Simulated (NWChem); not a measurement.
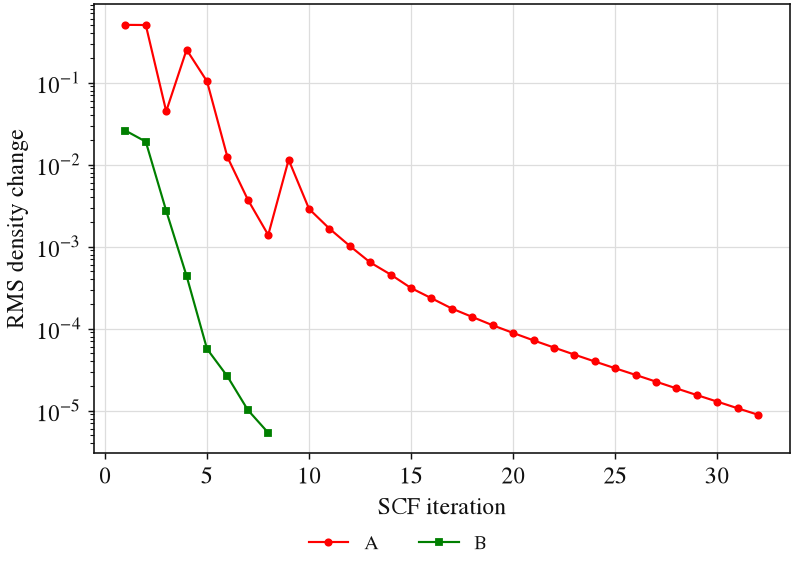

Two SCF runs that differ in one setting.
RbI; RKS B97-D, dhf-SVP in NWChem 7.3.0.

A: guess set to hcore
B: usual settings

Question: How did each SCF end?

Answer: Run B converged in 8 iterations. Run A converged in 32 iterations. A core-Hamiltonian guess ignores the electrons' repulsion and starts much further from the solution. Both end at the same energy within 1 meV.
